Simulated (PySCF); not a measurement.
**C$_{6}$H$_{15}$OPSi (SMILES C[Si]1(C)CC[PH](=O)CC1): density, localisation and related maps**

```xyz
24

C    -2.4278   -0.9411    0.9291
Si   -0.9511   -0.1478    0.0295
C    -1.5303    0.7951   -1.5258
C    -0.0683    1.0606    1.2157
C     1.2643    1.5226    0.6498
P     2.3986    0.1429    0.2824
O     3.7554    0.5652   -0.0786
C     1.5984   -0.9263   -0.9592
C     0.2829   -1.5148   -0.4766
H    -2.9451   -1.6388    0.2805
H    -3.1439   -0.1868    1.2345
H    -2.1221   -1.4830    1.8177
H    -0.7008    1.2556   -2.0547
H    -2.2303    1.5840   -1.2680
H    -2.0329    0.1312   -2.2226
H     0.1108    0.5732    2.1754
H    -0.6938    1.9309    1.4217
H     1.1397    2.0783   -0.2853
H     1.8020    2.1791    1.3423
H     2.3381   -0.6310    1.4476
H     2.3317   -1.7013   -1.2072
H     1.4660   -0.3132   -1.8567
H    -0.1371   -2.1486   -1.2596
H     0.4842   -2.1663    0.3754
```

Geometry: GFN2-xTB.

Level of theory: PBE0/pcSseg-1, SCF density, gas phase, non-relativistic in PySCF 2.14.0.

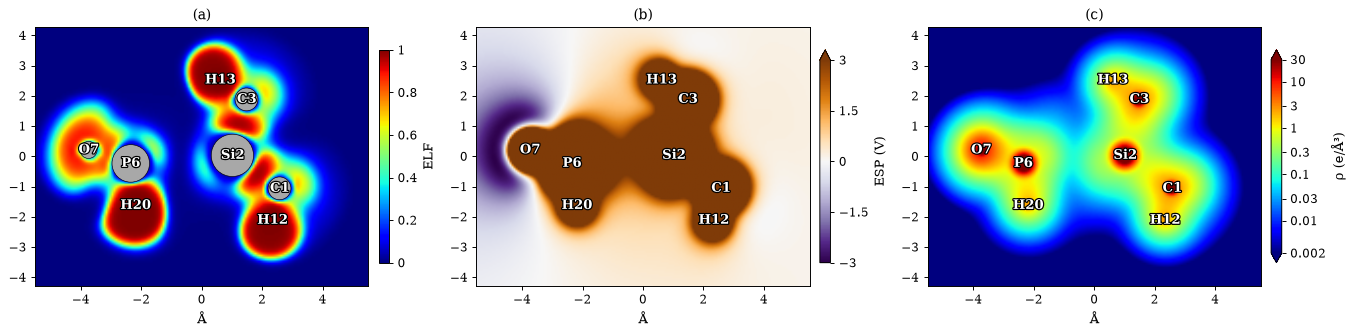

Figure 1. (a) electron localisation function; (b) molecular electrostatic potential; (c) total electron density on the plane of atoms O7, P6 and H20. Grey discs cover the atomic cores in the ELF map.

Question: What does the map show?

Answer: Atoms in the plane: C, Si, P, O and H.
P–O (1.47 Å): the density is about 1.9 e/Å³ at the midpoint; the ELF peaks at about 0.80 between the atoms, as expected for a polar covalent bond.
C–Si (1.90 Å): ρ at the midpoint is about 0.92 e/Å³; the ELF peaks at about 0.95 between the atoms: localised, covalent bonding.
C–H (1.08 Å): ρ is about 1.9 e/Å³ halfway; the ELF climbs to about 1 towards the hydrogen, as it does in any bond to H (an ordinary covalent bond to hydrogen).
P–H (1.40 Å): the density is about 1.1 e/Å³ at the midpoint; the ELF climbs to about 1 towards the hydrogen.
The ELF also peaks beside O7, away from the bonds: lone-pair regions.
In this plane, outside the dense part of the molecule, the potential is most negative (−3.0 V) near O7.

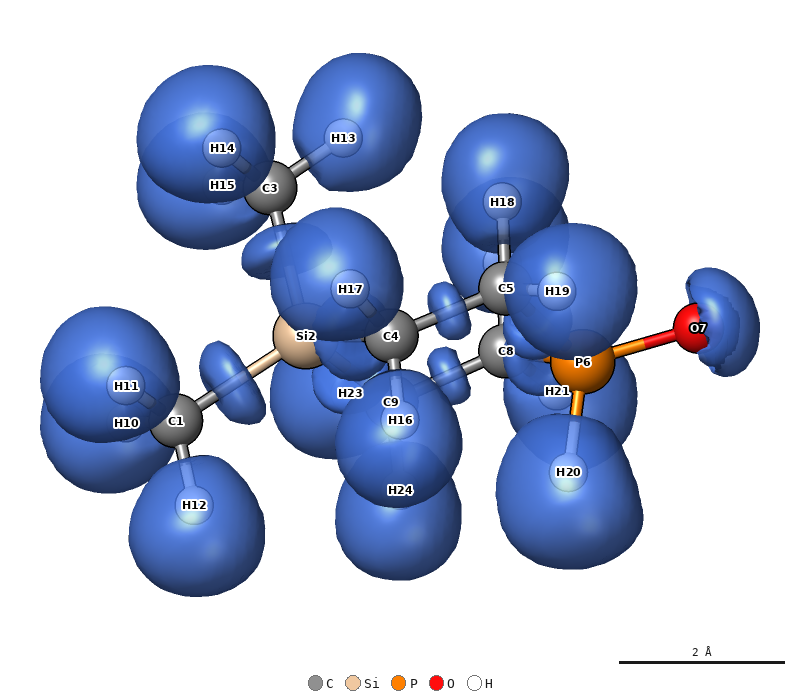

Figure 2. Isosurface of the electron localisation function at 0.85 (blue), seen from one side. Core shells and regions of very low density are left out.

Question: Describe the localisation domains.

Answer: At this value the surface marks out two regions between bonded C–C atoms (shared pairs), two regions between bonded C–P atoms (shared pairs), four regions between bonded C–Si atoms (shared pairs), 15 regions around hydrogen nuclei and one lobe on O, pointing away from the bonds (lone pairs, which may merge into one lobe). Profiles from the grid: C–C (1.52 Å): the ELF peaks at about 0.95 between the atoms; a shared electron pair.

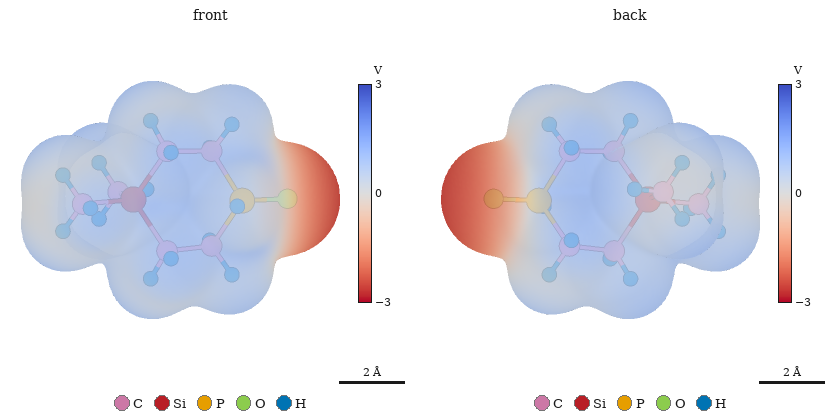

Figure 3. The electrostatic potential painted on the density surface at 0.002 e/bohr³, seen from the front and from behind; the colour scale runs from red (negative) to blue (positive).

Question: Where is the surface potential most negative and most positive?

Answer: The most negative region (about −2.5 V) lies over O7, the most positive (about +1.0 V) over the H, P and Si atoms. O7 is a likely acceptor of a hydrogen bond.

Question: What dipole moment does the calculation give?

Answer: Its dipole moment is 4.73 D.

The PBE0/pcSseg-1 NMR shielding run behind this (24 atoms in its input) took 84 s on one thread (processor not recorded).
